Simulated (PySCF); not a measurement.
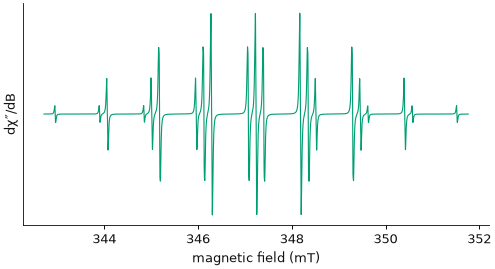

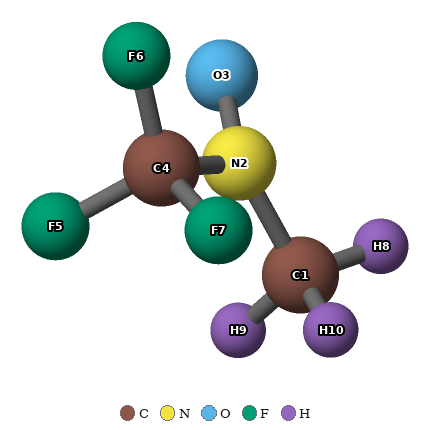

First-order isotropic EPR spectrum (fast tumbling, first derivative) of C₂H₃F₃NO, SMILES CN([O])C(F)(F)F, doublet at 9.75 GHz, Lorentzian lines of 0.03 mT full width at half height, from computed g and hyperfine couplings (B3LYP/pcH-1 (IGLO-III on C, IGLO-III on F, IGLO-III on N and IGLO-III on O) in PySCF 2.14.0, at a PBE0-D3(BJ)/def2-SVP geometry (no frequency check), gas phase); values of one conformer, averaged over methyl-type rotors alone; no vibrational averaging; dilute isotopes left out. The SMILES is one Lewis form and needn't show where the spin sits.

Q: Which couplings does the calculation give? The spectrum shows the sizes of those above the line width, not their signs.

A:
| nuclei | isotope | a (mT) | a (MHz) |
| --- | --- | --- | --- |
| F5, F6, F7 | ¹⁹F | 1.12 | 31.5 |
| H8, H9, H10 | ¹H | 1.10 | 31.0 |
| N2 | ¹⁴N | 0.95 | 26.6 |

Q: What is the g value, and how wide is the spectrum?

A: g_iso = 2.0062, which centres the spectrum at 347.2 mT; it spans 8.6 mT.

The PySCF run behind this (10 atoms in its input) took 48 s (wall time) on one thread (processor not recorded).
